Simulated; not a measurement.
# Cl on Ti(0001): change of the work function, part 2 of 5

Aim: the work function of Ti(0001) at several coverages of Cl (hcp site), and the dipole that each adsorbate carries.

Plane-wave DFT, PBE-D3(BJ), built-in PAW (the session's first sound run).

So far, work function, upper face (eV): step 2 (the clean slab) 4.37.

**3. Adsorbate added, k-mesh 4×4×1, coverage 0.111 ML**

System of this step: Cl/Ti(0001). The cell holds 37 atoms: 36 Ti and 1 Cl. Its edges and angles: a = 8.850 Å, b = 8.850 Å, c = 26.975 Å, α = 90.0°, β = 90.0°, γ = 60.0°. Vacuum lies along c.

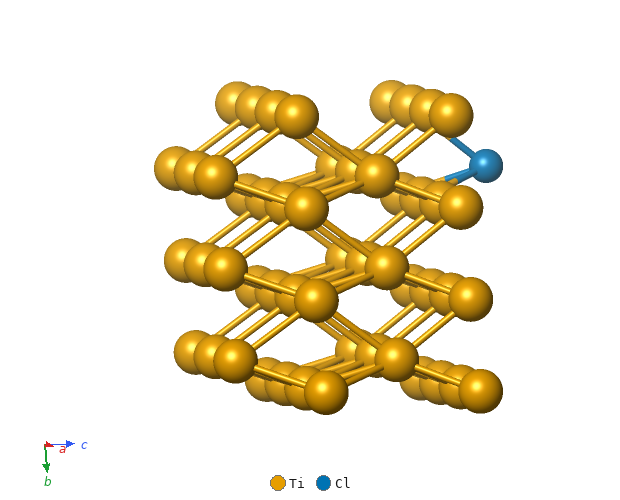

The cell of this step (titanium orange, chlorine blue). Bonds to atoms that aren't drawn are left out. Some periodic images of atoms are drawn too.

The clean slab as it ended is repeated in the plane and the adsorbate is set on one face; the cell's size fixes the coverage, and the k-mesh shrinks with it to keep the sampling density about even. Adsorbate and upper layers relax, since the dipole depends on the height.

input.yaml reads:

```yaml
crystal:
  lattice:
    - [8.8500000001, 0.0, 0.0]
    - [4.425, 7.6643248235, 0.0]
    - [0.0, 0.0, 26.9745333409]
  atoms:
    - { symbol: Ti, position: [0.2222222222, 0.2222222222, 0.3336480334] }
    - { symbol: Ti, position: [0.0, 0.0, 0.4204817876] }
    - { symbol: Ti, position: [0.2222222222, 0.2222222222, 0.506814835] }
    - { symbol: Ti, position: [0.0, 0.0, 0.5862629869] }
    - { symbol: Ti, position: [0.2222222222, 0.5555555556, 0.3336480334] }
    - { symbol: Ti, position: [0.0, 0.3333333333, 0.4204817876] }
    - { symbol: Ti, position: [0.2222222222, 0.5555555556, 0.506814835] }
    - { symbol: Ti, position: [0.0, 0.3333333333, 0.5862629869] }
    - { symbol: Ti, position: [0.2222222222, 0.8888888889, 0.3336480334] }
    - { symbol: Ti, position: [0.0, 0.6666666667, 0.4204817876] }
    - { symbol: Ti, position: [0.2222222222, 0.8888888889, 0.506814835] }
    - { symbol: Ti, position: [0.0, 0.6666666667, 0.5862629869] }
    - { symbol: Ti, position: [0.5555555556, 0.2222222222, 0.3336480334] }
    - { symbol: Ti, position: [0.3333333333, 0.0, 0.4204817876] }
    - { symbol: Ti, position: [0.5555555556, 0.2222222222, 0.506814835] }
    - { symbol: Ti, position: [0.3333333333, 0.0, 0.5862629869] }
    - { symbol: Ti, position: [0.5555555556, 0.5555555556, 0.3336480334] }
    - { symbol: Ti, position: [0.3333333333, 0.3333333333, 0.4204817876] }
    - { symbol: Ti, position: [0.5555555556, 0.5555555556, 0.506814835] }
    - { symbol: Ti, position: [0.3333333333, 0.3333333333, 0.5862629869] }
    - { symbol: Ti, position: [0.5555555556, 0.8888888889, 0.3336480334] }
    - { symbol: Ti, position: [0.3333333333, 0.6666666667, 0.4204817876] }
    - { symbol: Ti, position: [0.5555555556, 0.8888888889, 0.506814835] }
    - { symbol: Ti, position: [0.3333333333, 0.6666666667, 0.5862629869] }
    - { symbol: Ti, position: [0.8888888889, 0.2222222222, 0.3336480334] }
    - { symbol: Ti, position: [0.6666666667, 0.0, 0.4204817876] }
    - { symbol: Ti, position: [0.8888888889, 0.2222222222, 0.506814835] }
    - { symbol: Ti, position: [0.6666666667, 0.0, 0.5862629869] }
    - { symbol: Ti, position: [0.8888888889, 0.5555555556, 0.3336480334] }
    - { symbol: Ti, position: [0.6666666667, 0.3333333333, 0.4204817876] }
    - { symbol: Ti, position: [0.8888888889, 0.5555555556, 0.506814835] }
    - { symbol: Ti, position: [0.6666666667, 0.3333333333, 0.5862629869] }
    - { symbol: Ti, position: [0.8888888889, 0.8888888889, 0.3336480334] }
    - { symbol: Ti, position: [0.6666666667, 0.6666666667, 0.4204817876] }
    - { symbol: Ti, position: [0.8888888889, 0.8888888889, 0.506814835] }
    - { symbol: Ti, position: [0.6666666667, 0.6666666667, 0.5862629869] }
    - { symbol: Cl, position: [0.2222222222, 0.2222222222, 0.6663519666] }
kpoints:
  mp_grid: { grid: [4, 4, 1] }
hamiltonian:
  xc: pbe
  dispersion: d3bj
scf:
  occupations: { method: fermi_dirac, width: 0.1 }
  convergence: { dr2_threshold: 1.0e-08 }
efield:
  axis: 3
  dipole_correction: true
  ramp_position: 0.97
  ramp_width: 0.06
relax:
  f_tol: 0.02
  max_steps: 60
  constraints:
    - { sites: [0, 1, 4, 5, 8, 9, 12, 13, 16, 17, 20, 21, 24, 25, 28, 29, 32, 33] }
output:
  bader: true
  write_potential: true
  write_density: true
  volumetric_format: npy
```

Run with:

```bash
dft run input.yaml --threads 4 --pin off --max-ram 12288MiB --backend cpu --events-out ev --progress --plain --runs-dir out
```

Numbers of over 12 decimals in the logs are rounded to 6 here.

What it wrote:

```text
[...]
Crystal: 37 atoms, lattice volume = 1829.663 Å³
Basis set: ecut = 420 eV, 35833 PW (Γ), exchange–correlation on 120×120×384 points (8 copies of the dense FFT grid, shifted against one another)
Bands: 264, of which v1, the nominal top of the filled ones, is band 220 counted from 1 (219 counted from 0)
Symmetry: 6 space group operations
[...]
k-points: 4 of 16 (time reversal used)
[...]
SCF iter   1: F=—  HF=-91070.791484 eV  |F-HF|=—  |Δ(HF+E_count)|=         —  Δρ=5.41e-3  dr2=2.34e0  ethr=1.77e-3  p=-0.009 e·Å  D=-8.78e-4 V/Å  ΔV_dip=0.02 eV  dr2_dipole=1.21e-1  V_vac-E_F(+/−)=4.11/4.08 eV  ⟨swp⟩=9.8  Hψ=5274  notcnv=0
[...]
SCF iter  10: F=-91070.736282 eV  HF=-91070.736282 eV  |F-HF|=2.27e-8  |Δ(HF+E_count)|=   2.18e-7  Δρ=5.10e-7  dr2=6.95e-9  ethr=2.28e-12  p=-0.021 e·Å  D=-2.06e-3 V/Å  ΔV_dip=0.06 eV  dr2_dipole=2.33e-11  V_vac-E_F(+/−)=4.48/4.42 eV  ⟨swp⟩=19.2  Hψ=11388  notcnv=0
SCF 1 converged in 10 iterations: F = -91070.736282 eV  dr2 = 6.95e-9
  Residual-converged pass: ⟨swp⟩=1.2  Hψ=1073  notcnv=0  max |occ|·‖R‖ = 7.0e-9 eV (tolerance 1.0e-8 eV)  dr2=6.95e-9  dr2_onsite=2.49e-10  max |Δocc| = 4.1e-12
[...]
relax step   1: F+E_penalty+E_count = -91070.73628236 eV  Δ(F+E_penalty+E_count) = +0.000e0 eV  max|allowed force component| = 1.537e0 eV/Å  Δτ_max = 0.0000 Å  (10 SCF iters, accepted)
[...]
SCF iter  10: F=-91071.065233 eV  HF=-91071.065233 eV  |F-HF|=9.75e-10  |Δ(HF+E_count)|=   7.08e-8  Δρ=4.44e-7  dr2=9.73e-9  ethr=2.28e-12  p=0.045 e·Å  D=4.47e-3 V/Å  ΔV_dip=-0.12 eV  dr2_dipole=1.79e-9  V_vac-E_F(+/−)=4.30/4.42 eV  ⟨swp⟩=13.2  Hψ=8250  notcnv=0
SCF 2 converged in 10 iterations: F = -91071.065233 eV  dr2 = 9.73e-9
relax step   2: F+E_penalty+E_count = -91071.06523312 eV  Δ(F+E_penalty+E_count) = -3.290e-1 eV  max|allowed force component| = 5.039e-1 eV/Å  Δτ_max = 0.1949 Å  (10 SCF iters, accepted)
SCF iter   1: F=—  HF=-91071.113028 eV  |F-HF|=—  |Δ(HF+E_count)|=         —  Δρ=2.14e-3  dr2=3.68e-1  ethr=1.17e-3  p=0.045 e·Å  D=4.47e-3 V/Å  ΔV_dip=-0.12 eV  dr2_dipole=2.06e-2  V_vac-E_F(+/−)=4.31/4.43 eV  ⟨swp⟩=2.5  Hψ=1760  notcnv=0
[...]
SCF iter  10: F=-91071.093026 eV  HF=-91071.093026 eV  |F-HF|=6.23e-9  |Δ(HF+E_count)|=   1.23e-8  Δρ=3.35e-7  dr2=4.57e-9  ethr=2.28e-12  p=0.067 e·Å  D=6.58e-3 V/Å  ΔV_dip=-0.18 eV  dr2_dipole=1.16e-10  V_vac-E_F(+/−)=4.25/4.42 eV  ⟨swp⟩=14.0  Hψ=9085  notcnv=0
SCF 3 converged in 10 iterations: F = -91071.093026 eV  dr2 = 4.57e-9
relax step   3: F+E_penalty+E_count = -91071.09302603 eV  Δ(F+E_penalty+E_count) = -2.779e-2 eV  max|allowed force component| = 2.036e-1 eV/Å  Δτ_max = 0.1120 Å  (10 SCF iters, accepted)
[...]
relax step   4: F+E_penalty+E_count = -91071.09678792 eV  Δ(F+E_penalty+E_count) = -3.762e-3 eV  max|allowed force component| = 2.196e-2 eV/Å  Δτ_max = 0.0277 Å  (9 SCF iters, accepted)
SCF iter   1: F=—  HF=-91071.096346 eV  |F-HF|=—  |Δ(HF+E_count)|=         —  Δρ=2.56e-4  dr2=5.31e-3  ethr=1.14e-5  p=0.062 e·Å  D=6.15e-3 V/Å  ΔV_dip=-0.17 eV  dr2_dipole=3.66e-5  V_vac-E_F(+/−)=4.26/4.42 eV  ⟨swp⟩=2.2  Hψ=1490  notcnv=0
[...]
SCF iter   7: F=-91071.096967 eV  HF=-91071.096967 eV  |F-HF|=1.19e-8  |Δ(HF+E_count)|=   6.37e-8  Δρ=3.61e-7  dr2=4.39e-9  ethr=2.28e-12  p=0.062 e·Å  D=6.12e-3 V/Å  ΔV_dip=-0.17 eV  dr2_dipole=2.47e-10  V_vac-E_F(+/−)=4.26/4.42 eV  ⟨swp⟩=10.5  Hψ=8010  notcnv=0
SCF 5 converged in 7 iterations: F = -91071.096967 eV  dr2 = 4.39e-9
relax step   5: F+E_penalty+E_count = -91071.09696716 eV  Δ(F+E_penalty+E_count) = -1.792e-4 eV  max|allowed force component| = 7.152e-3 eV/Å  Δτ_max = 0.0040 Å  (7 SCF iters, accepted)
NSCF: frozen V_eff on 4 k-points
[...]
SCF converged after 7 iterations
Free energy (F): -91071.096967 eV
[...]
Internal energy: -91068.846855 eV  (E = F + TS)
E sigma→0 (E₀):  -91069.971911 eV
Entropy (-TS):   -2.250112 eV (-60.814 meV/atom)
Fermi energy:    1.955397 eV
Dipole field:    D = 0.006132 V/Å  (p = 0.061999 e·Å, saw-weighted, corrected)
Work function:   Φ+ = 4.2594 eV   Φ− = 4.4248 eV
[...]
--- Forces (eV/Å), atoms counted from 1 ---
  atom   1  Ti     0.00000000     0.00000000     0.73333807
  atom   2  Ti     0.06588240     0.03803722    -0.81201537
  atom   3  Ti     0.00000000     0.00000000     0.00018410
  atom   4  Ti    -0.00081491    -0.00047049    -0.00072069
  atom   5  Ti    -0.00278299     0.00707569     0.71211954
  atom   6  Ti     0.03575296    -0.02064198    -0.61908312
  atom   7  Ti    -0.00087859     0.00078712    -0.00020611
  atom   8  Ti     0.00076464    -0.00044147     0.00015237
  atom   9  Ti    -0.00751922    -0.00112770     0.71211954
  atom  10  Ti     0.00000000    -0.07607444    -0.81201537
  atom  11  Ti    -0.00112096     0.00036732    -0.00020611
  atom  12  Ti    -0.00000000     0.00094097    -0.00072069
  atom  13  Ti     0.00473623    -0.00594798     0.71211954
  atom  14  Ti    -0.00000000     0.04128396    -0.61908312
  atom  15  Ti     0.00024238    -0.00115444    -0.00020611
  atom  16  Ti    -0.00000000     0.00088293     0.00015237
  atom  17  Ti     0.00000000     0.00000000     0.73094653
  atom  18  Ti    -0.03575296    -0.02064198    -0.61908312
  atom  19  Ti     0.00000000     0.00000000    -0.00715234
  atom  20  Ti    -0.00076464    -0.00044147     0.00015237
  atom  21  Ti     0.00751922    -0.00112770     0.71211954
  atom  22  Ti    -0.01460951     0.00843480    -0.70860717
  atom  23  Ti     0.00112096     0.00036732    -0.00020611
  atom  24  Ti    -0.00189591     0.00109460     0.00091682
  atom  25  Ti    -0.00473623    -0.00594798     0.71211954
  atom  26  Ti    -0.06588240     0.03803722    -0.81201537
  atom  27  Ti    -0.00024238    -0.00115444    -0.00020611
  atom  28  Ti     0.00081491    -0.00047049    -0.00072069
  atom  29  Ti     0.00278299     0.00707569     0.71211954
  atom  30  Ti     0.00000000    -0.01686960    -0.70860717
  atom  31  Ti     0.00087859     0.00078712    -0.00020611
  atom  32  Ti     0.00000000    -0.00218921     0.00091682
  atom  33  Ti     0.00000000     0.00000000     0.68430820
  atom  34  Ti     0.01460951     0.00843480    -0.70860717
  atom  35  Ti    -0.00000000     0.00000000     0.00472466
  atom  36  Ti     0.00189591     0.00109460     0.00091682
  atom  37  Cl    -0.00000000     0.00000000     0.00023422
  max |Σ_I F_I| component: 7.51e-6 eV/Å
--- Band table (eV) ---
  k-point 0: bands = [... 216 lower, 1.9470, 1.9495, 1.9495, 1.9995, 2.0256, 2.0256, 2.0473, 2.0480, ... 40 higher]
  k-point 1: bands = [... 216 lower, 1.8914, 1.8932, 1.9249, 1.9721, 1.9750, 1.9924, 2.0582, 2.0594, ... 40 higher]
  k-point 2: bands = [... 216 lower, 1.8771, 1.9120, 1.9265, 1.9659, 1.9714, 2.0116, 2.0382, 2.1011, ... 40 higher]
  k-point 3: bands = [... 216 lower, 1.8619, 1.8949, 1.9492, 1.9680, 1.9929, 2.0134, 2.0236, 2.0663, ... 40 higher]
--- Relaxed structure (5 steps of the walk, 5 accepted, 0 SCFs on fresh bases) ---
  F+E_penalty+E_count = -91071.09696716 eV   max|allowed force component| = 7.152e-3 eV/Å
  atoms:
    - { symbol: Ti, position: [0.222222, 0.222222, 0.333648] }
    - { symbol: Ti, position: [-1.111112578321126e-11, -1.1111125783211261e-11, 0.420482] }
    - { symbol: Ti, position: [0.222222, 0.222222, 0.509358] }
    - { symbol: Ti, position: [-0.00227287, -0.00227287, 0.583945] }
    - { symbol: Ti, position: [0.222222, 0.555556, 0.333648] }
    - { symbol: Ti, position: [2.2222196305321518e-11, 0.333333, 0.420482] }
    - { symbol: Ti, position: [0.223912, 0.554865, 0.506767] }
    - { symbol: Ti, position: [-0.00446699, 0.335567, 0.589118] }
    - { symbol: Ti, position: [0.222222, 0.888889, 0.333648] }
    - { symbol: Ti, position: [-1.1111112030448567e-11, 0.666667, 0.420482] }
    - { symbol: Ti, position: [0.223912, 0.887890, 0.506767] }
    - { symbol: Ti, position: [-0.00227287, 0.671212, 0.583945] }
    - { symbol: Ti, position: [0.555556, 0.222222, 0.333648] }
    - { symbol: Ti, position: [0.333333, 2.2222210308134437e-11, 0.420482] }
    - { symbol: Ti, position: [0.554865, 0.223912, 0.506767] }
    - { symbol: Ti, position: [0.335567, -0.00446699, 0.589118] }
    - { symbol: Ti, position: [0.555556, 0.555556, 0.333648] }
    - { symbol: Ti, position: [0.333333, 0.333333, 0.420482] }
    - { symbol: Ti, position: [0.555556, 0.555556, 0.506650] }
    - { symbol: Ti, position: [0.335567, 0.335567, 0.589118] }
    - { symbol: Ti, position: [0.555556, 0.888889, 0.333648] }
    - { symbol: Ti, position: [0.333333, 0.666667, 0.420482] }
    - { symbol: Ti, position: [0.554865, 0.887890, 0.506767] }
    - { symbol: Ti, position: [0.336658, 0.665004, 0.586864] }
    - { symbol: Ti, position: [0.888889, 0.222222, 0.333648] }
    - { symbol: Ti, position: [0.666667, -1.111112578321126e-11, 0.420482] }
    - { symbol: Ti, position: [0.887890, 0.223912, 0.506767] }
    - { symbol: Ti, position: [0.671212, -0.00227287, 0.583945] }
    - { symbol: Ti, position: [0.888889, 0.555556, 0.333648] }
    - { symbol: Ti, position: [0.666667, 0.333333, 0.420482] }
    - { symbol: Ti, position: [0.887890, 0.554865, 0.506767] }
    - { symbol: Ti, position: [0.665004, 0.336658, 0.586864] }
    - { symbol: Ti, position: [0.888889, 0.888889, 0.333648] }
    - { symbol: Ti, position: [0.666667, 0.666667, 0.420482] }
    - { symbol: Ti, position: [0.888889, 0.888889, 0.504117] }
    - { symbol: Ti, position: [0.665004, 0.665004, 0.586864] }
    - { symbol: Cl, position: [0.222222, 0.222222, 0.656144] }
--- Bader charges: 37 sites ---
  site symbol  charge [e]  shift [e]
     0     Ti     -0.0589     0.0000
     1     Ti      0.0676     0.0000
     2     Ti      0.1970     0.0000
     3     Ti     -0.1360     0.0000
     4     Ti     -0.0572     0.0000
     5     Ti      0.0251     0.0000
     6     Ti      0.1461     0.0000
     7     Ti      0.0938     0.0001
     8     Ti     -0.0573     0.0000
     9     Ti      0.0678     0.0000
    10     Ti      0.1460     0.0000
    11     Ti     -0.1361     0.0000
    12     Ti     -0.0572     0.0000
    13     Ti      0.0251     0.0000
    14     Ti      0.1460     0.0000
    15     Ti      0.0939     0.0001
    16     Ti     -0.0563     0.0000
    17     Ti      0.0240     0.0000
    18     Ti      0.1318     0.0000
    19     Ti      0.0939     0.0001
    20     Ti     -0.0572     0.0000
    21     Ti      0.0632     0.0000
    22     Ti      0.1460     0.0000
    23     Ti     -0.1216     0.0000
    24     Ti     -0.0572     0.0000
    25     Ti      0.0678     0.0000
    26     Ti      0.1461     0.0000
    27     Ti     -0.1360     0.0000
    28     Ti     -0.0572     0.0000
    29     Ti      0.0632     0.0000
    30     Ti      0.1460     0.0000
    31     Ti     -0.1216     0.0000
    32     Ti     -0.0586     0.0000
    33     Ti      0.0629     0.0000
    34     Ti      0.1178     0.0000
    35     Ti     -0.1216     0.0000
    36     Cl     -0.7810     0.0002
  estimated error of the sums over rays = 6.8e-4 e
```

Run time: 12 min. Hardware: 4 threads of Arm Neoverse V1, shared host; peak memory 7.9 GiB.

This run has no spin polarisation although its electron count is odd.

The steps of the relaxation:

| step | energy less that of the first step (eV) | largest force component (eV/Å) |
| --- | --- | --- |
| 1 | 0.0000 | 1.5372 |
| 2 | -0.3290 | 0.5039 |
| 3 | -0.3567 | 0.2036 |
| 4 | -0.3605 | 0.0220 |
| 5 | -0.3607 | 0.0072 |

The run keeps the 6 symmetry operations that it works with, so distortions that break them were not tested.

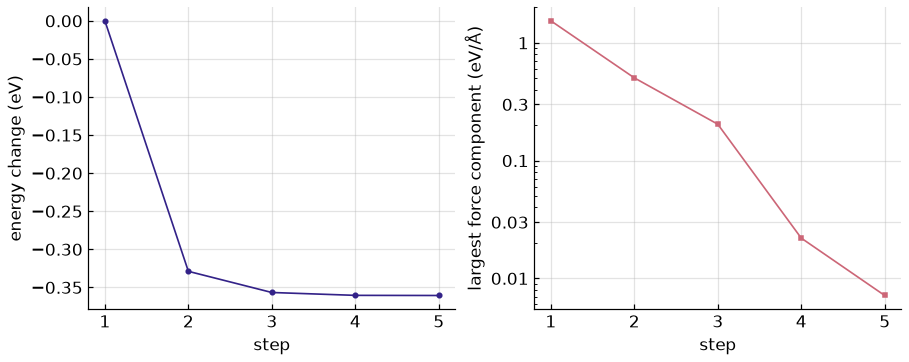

Energy and largest force along the relaxation.

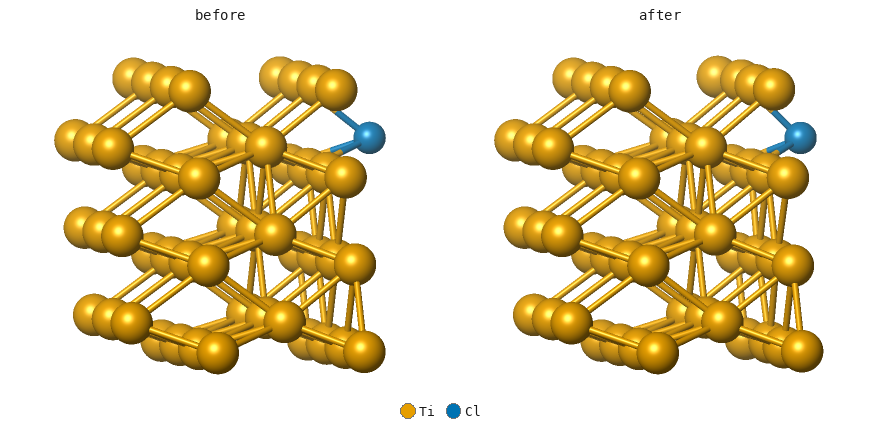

The structure before and after the relaxation, drawn at the same scale. Bonds to atoms that aren't drawn are left out.

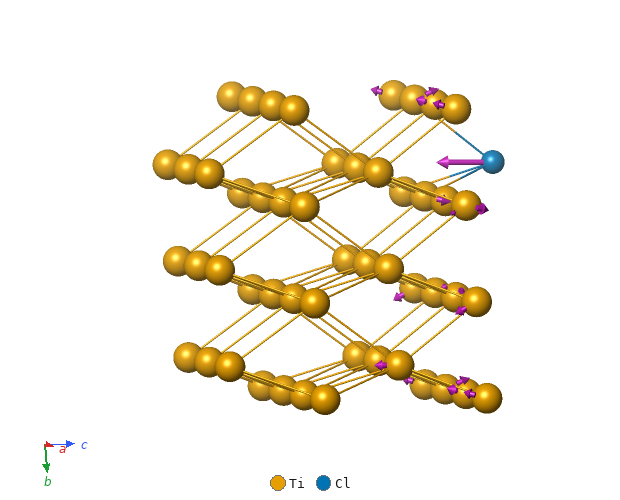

Displacements in the relaxation, exaggerated; the longest in the cell stands for 0.28 Å. Bonds to atoms that aren't drawn are left out. Some periodic images of atoms are drawn too.

The atoms that moved most (Å):

| atom | dx | dy | dz | length |
| --- | --- | --- | --- | --- |
| Cl37 | 0.000 | 0.000 | -0.275 | 0.275 |
| Ti16 | 0.000 | -0.034 | 0.077 | 0.084 |
| Ti8 | -0.030 | 0.017 | 0.077 | 0.084 |
| Ti20 | 0.030 | 0.017 | 0.077 | 0.084 |
| Ti35 | 0.000 | 0.000 | -0.073 | 0.073 |
| Ti28 | 0.030 | -0.017 | -0.063 | 0.072 |
| Ti4 | -0.030 | -0.017 | -0.063 | 0.072 |
| Ti12 | 0.000 | 0.035 | -0.063 | 0.072 |

The relaxed structure:

```cif
data_structure
_symmetry_space_group_name_H-M 'P 1'
_symmetry_Int_Tables_number 1
_cell_length_a 8.8500
_cell_length_b 8.8500
_cell_length_c 26.9745
_cell_angle_alpha 90.000
_cell_angle_beta 90.000
_cell_angle_gamma 60.000
_cell_volume 1829.66
loop_
_atom_site_label
_atom_site_type_symbol
_atom_site_fract_x
_atom_site_fract_y
_atom_site_fract_z
_atom_site_occupancy
Ti1 Ti 0.22222 0.22222 0.33365 1
Ti2 Ti 0.00000 0.00000 0.42048 1
Ti3 Ti 0.22222 0.22222 0.50936 1
Ti4 Ti 0.99773 0.99773 0.58394 1
Ti5 Ti 0.22222 0.55556 0.33365 1
Ti6 Ti 0.00000 0.33333 0.42048 1
Ti7 Ti 0.22391 0.55487 0.50677 1
Ti8 Ti 0.99553 0.33557 0.58912 1
Ti9 Ti 0.22222 0.88889 0.33365 1
Ti10 Ti 0.00000 0.66667 0.42048 1
Ti11 Ti 0.22391 0.88789 0.50677 1
Ti12 Ti 0.99773 0.67121 0.58394 1
Ti13 Ti 0.55556 0.22222 0.33365 1
Ti14 Ti 0.33333 0.00000 0.42048 1
Ti15 Ti 0.55487 0.22391 0.50677 1
Ti16 Ti 0.33557 0.99553 0.58912 1
Ti17 Ti 0.55556 0.55556 0.33365 1
Ti18 Ti 0.33333 0.33333 0.42048 1
Ti19 Ti 0.55556 0.55556 0.50665 1
Ti20 Ti 0.33557 0.33557 0.58912 1
Ti21 Ti 0.55556 0.88889 0.33365 1
Ti22 Ti 0.33333 0.66667 0.42048 1
Ti23 Ti 0.55487 0.88789 0.50677 1
Ti24 Ti 0.33666 0.66500 0.58686 1
Ti25 Ti 0.88889 0.22222 0.33365 1
Ti26 Ti 0.66667 0.00000 0.42048 1
Ti27 Ti 0.88789 0.22391 0.50677 1
Ti28 Ti 0.67121 0.99773 0.58394 1
Ti29 Ti 0.88889 0.55556 0.33365 1
Ti30 Ti 0.66667 0.33333 0.42048 1
Ti31 Ti 0.88789 0.55487 0.50677 1
Ti32 Ti 0.66500 0.33666 0.58686 1
Ti33 Ti 0.88889 0.88889 0.33365 1
Ti34 Ti 0.66667 0.66667 0.42048 1
Ti35 Ti 0.88889 0.88889 0.50412 1
Ti36 Ti 0.66500 0.66500 0.58686 1
Cl37 Cl 0.22222 0.22222 0.65614 1
```

This step gave:

* energy at zero smearing: -91069.9719 eV
* work function, upper face: 4.259 eV
* work function, lower face: 4.425 eV
* dipole along the normal: 0.06200 e·Å
* step between the vacuum levels: -0.1654 eV

Running mean over 2.342 Å of the planar mean; the ramp of the sawtooth is left out. The electron's electrostatic potential energy less the Fermi level by z:

| z (Å) | electron's electrostatic potential energy less the Fermi level (eV) |
| --- | --- |
| 4 | 4.42 |
| 6 | 4.24 |
| 8 | -3.13 |
| 10 | -6.60 |
| 12 | -6.74 |
| 14 | -7.09 |
| 16 | -6.81 |
| 18 | 2.35 |
| 20 | 4.23 |
| 22 | 4.26 |

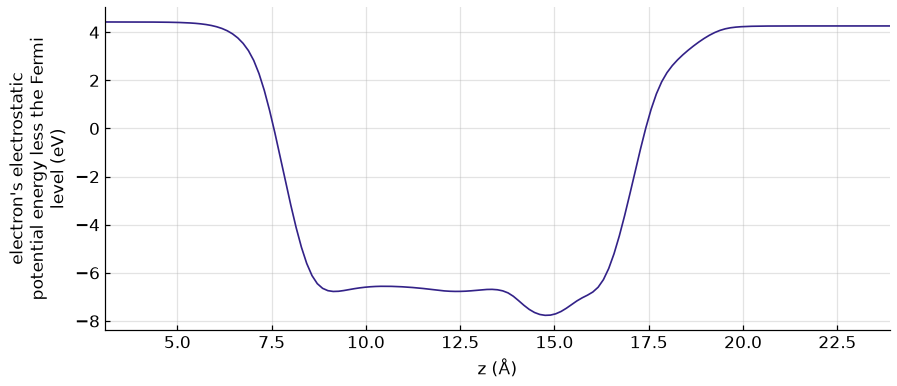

Electron's electrostatic potential energy less the Fermi level, plotted against z.

The relaxation took 5 steps and lowered the energy by 0.36 eV; the largest force on the free atoms ends at 0.0072 eV/Å.

The covered face has 4.26 eV, -0.11 eV against the clean one; the bare back face has moved by -0.00 eV, a measure of how thin the slab is.

(Continued in part 3 of 5.)

[Logs are printed without paths, hosts, clocks, repeated set-up lines and the standing remarks that a program may print on its own settings, such as how far it seeks lower states.]

[Hosts, paths, dates, database ids (printed as entryN), source tags and the programs' standing remarks are cut or masked in the printed files.]

[Maps of the electrostatic potential energy from the program leave out the sawtooth potential of an applied field or a dipole correction, so their vacuum need not be flat; planar profiles and work functions include it.]
